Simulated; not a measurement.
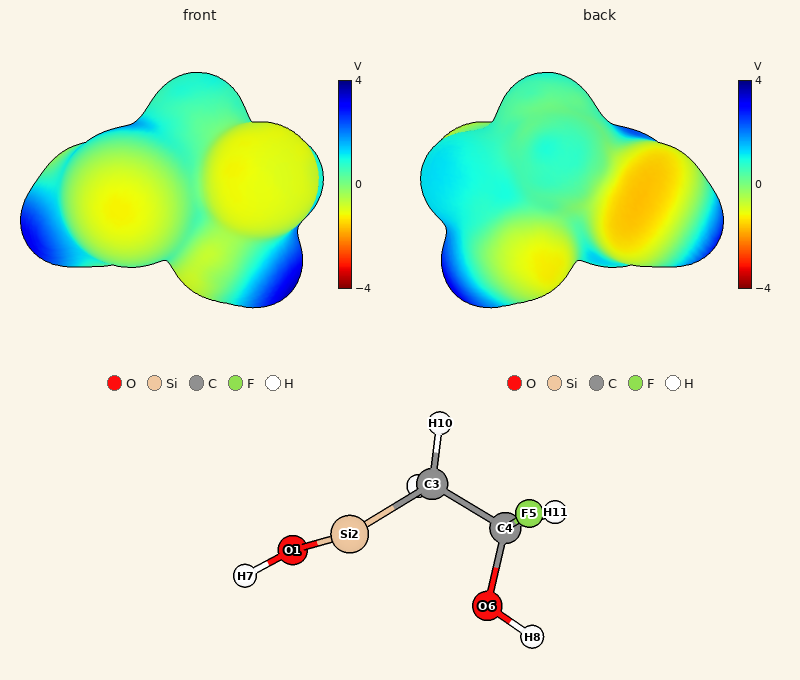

Figure 1: C₂H₅FO₂Si. The molecular electrostatic potential painted on the density surface at 0.004 e/bohr³, seen from the front and from behind; the colour scale runs from red (negative) to blue (positive). The bare structure is drawn below in the same view.

These are results of RKS B3LYP-D4/def2-SVP, not measurements.

```xyz
11

O    -0.1077   -2.4409   -0.5073
Si    0.3095   -0.9475   -1.1700
C     0.5132   -0.0281    0.5334
C    -0.4061    1.1678    0.5128
F     0.1074    2.1317   -0.3499
O    -1.6278    0.7216    0.0173
H    -0.2703   -3.1217   -1.1745
H    -2.2419    1.4666   -0.0539
H     0.2285   -0.7163    1.3453
H     1.5503    0.3072    0.7012
H    -0.5265    1.6811    1.4874
```

### Describe the electrostatic potential map.

The most negative region (about −1.6 V, or −37 kcal/mol for a unit charge) lies over O1, the most positive (about +3.3 V, or +76 kcal/mol for a unit charge) over H8. O1 is a likely acceptor of a hydrogen bond.

Timing: the B3LYP-D4/def2-SVP relaxation behind this (11 atoms in its input) took 67 s (wall time) on 2 threads of Arm Neoverse V1, with a peak memory of 0.26 GiB. The host was shared, so the time is rough. The program was a development build.
